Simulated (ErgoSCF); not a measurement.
**NH+ (SMILES [NH+]) at 6 levels**

Wanted: a comparison of 6 runs (UHF/STO-3G, UHF/3-21G, UHF/aug-cc-pVDZ, UB3LYP/6-31G*, UPBE0/def2-SVP, UB3LYP/cc-pVTZ) of NH+. 

Program for the calculation: ErgoSCF 3.8.

13 further runs of the same task are left out: 7 that didn't finish, 6 set aside as unsound or not needed.

### 1 Starting point

NH+ has 2 atoms, charge +1, and is taken as a doublet. As SMILES, `[NH+]`. The coordinates come from a GFN2-xTB relaxation.

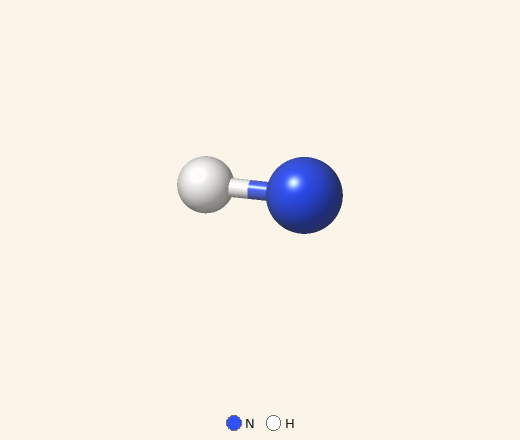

The structure, seen from a chosen angle (nitrogen blue, hydrogen white).

### 2 The energy at UHF/STO-3G (run 1)

molecule.xyz reads:

```xyz
2

N      0.000000     0.000000     0.000000
H      0.000000     0.000000     1.092650
```

run.inp reads:

```
# HN
set_nthreads("env")
molecule "molecule.xyz"
spin_polarization = 1
scf.output_mulliken_pop = 1
scf.use_diagonalization = 1
scf.max_number_of_iterations = 120
charge = 1
tmpdir = "."
basis = "STO-3G"
run "HF"
```

The basis set STO-3G is read from a file made from the Basis Set Exchange's data (not shown).

The run is started by

```
ergo run.inp
```

The log of the run:

```text
[...]
INSC SCF_general constructor, number of basis functions: 6
[...]
INSC Energy   1 =        -40.61208241343
[...]
INDE E_LUMO =         -0.34508685740
[...]
INSC Energy   9 =        -53.83423195646  ( diff     -0.000000000130782 )
[...]
RESC CONVERGED after   9 iterations.
RESC FINAL ENERGY:        -53.83423195646
RESC FINAL <S2> =          0.75308930020
[...]
INSC SCF: dipole_moment_x [atomic units] =       0.00000000
INSC SCF: dipole_moment_y [atomic units] =      -0.00000000
INSC SCF: dipole_moment_z [atomic units] =       1.03755429
[...]
```

Wall time 0.34 s (1 thread of Intel Xeon 6975P-C (Granite Rapids), shared host); peak memory 0.26 GiB.

### 3 A single-point energy at UHF/3-21G (run 2)

geom.xyz reads:

```xyz
2
HN
N      0.000000     0.000000     0.000000
H      0.000000     0.000000     1.092650
```

job.ego reads:

```
set_nthreads(1)
molecule "geom.xyz"
charge = 1
scf.use_diagonalization = 1
basis = "3-21G"
tmpdir = "."
scf.max_number_of_iterations = 120
scf.output_mulliken_pop = 1
spin_polarization = 1
run "HF"
```

The basis set 3-21G is read from a file made from the Basis Set Exchange's data (not shown).

The run is started by

```
ergo job.ego
```

The log of the run:

```text
[...]
INSC SCF_general constructor, number of basis functions: 11
[...]
INSC Energy   1 =        -30.05316237030
[...]
INDE E_LUMO =         -0.37229055062
[...]
INSC Energy  11 =        -54.18959363331  ( diff     -0.000000000000476 )
[...]
RESC CONVERGED after  11 iterations.
RESC FINAL ENERGY:        -54.18959363331
RESC FINAL <S2> =          0.75354832132
[...]
INSC SCF: dipole_moment_x [atomic units] =      -0.00000000
INSC SCF: dipole_moment_y [atomic units] =       0.00000000
INSC SCF: dipole_moment_z [atomic units] =       1.11646203
[...]
```

Run time: 0.36 s. Hardware: 1 thread of Intel Xeon 6975P-C (Granite Rapids), shared host; peak memory 0.26 GiB.

Runs 3 to 5 aren't shown in full; the table further down has their settings and results.

### 4 The energy at UB3LYP/cc-pVTZ (run 6)

ergo.in reads:

```
set_nthreads(1)
molecule_inline Angstrom
N      0.000000     0.000000     0.000000
H      0.000000     0.000000     1.092650
EOF
charge = 1
XC.angint = 41
spin_polarization = 1
XC.radint = 1e-11
scf.use_diagonalization = 1
tmpdir = "."
scf.output_mulliken_pop = 1
XC.sparse_mode = 0
basis = "cc-pVTZ"
scf.max_number_of_iterations = 120
run "B3LYP-G"
```

The basis set cc-pVTZ is read from a file made from the Basis Set Exchange's data (not shown).

The run is started by

```
ergo ergo.in
```

The log of the run:

```text
[...]
INDF Weighted mixed functional:
[...]
INSC Energy   1 =         -8.91741698481
[...]
INDE E_LUMO =         -0.63420668167
[...]
INSC Energy  10 =        -54.74185982607  ( diff     -0.000000000001869 )
[...]
RESC CONVERGED after  10 iterations.
RESC FINAL ENERGY:        -54.74185982607
RESC FINAL <S2> =          0.75245735574
[...]
INSC SCF: dipole_moment_x [atomic units] =       0.00000000
INSC SCF: dipole_moment_y [atomic units] =       0.00000000
INSC SCF: dipole_moment_z [atomic units] =       0.94993821
[...]
```

Run time: 3.3 s. Hardware: 1 thread of Intel Xeon 6975P-C (Granite Rapids), shared host; peak memory 0.26 GiB.

### 5 The series

| run | level | integration grid | radint | energy (Eh) | ⟨S²⟩ | wall time |
| --- | --- | --- | --- | --- | --- | --- |
| 1 | UHF/STO-3G | – | – | -53.834232 | 0.753 | 0.34 s |
| 2 | UHF/3-21G | – | – | -54.189594 | 0.754 | 0.36 s |
| 3 | UHF/aug-cc-pVDZ | – | – | -54.498546 | 0.757 | 1.1 s |
| 4 | UB3LYP/6-31G* (spherical functions) | Turbo | 1e-11 | -54.718815 | 0.752 | 0.72 s |
| 5 | UPBE0/def2-SVP | Turbo | 1e-11 | -54.609352 | 0.752 | 0.89 s |
| 6 | UB3LYP/cc-pVTZ | Turbo | 1e-11 | -54.741860 | 0.752 | 3.3 s |

### 6 What came out

```
           quantity         value
run 6: total energy  -54.74186 Eh
        run 6: ⟨S²⟩         0.752
```

In words: Totals of different functionals can't be ranked against each other. In run 1 the basis is minimal, so the values are rough. All runs together took 6.8 s, the longest 3.3 s.
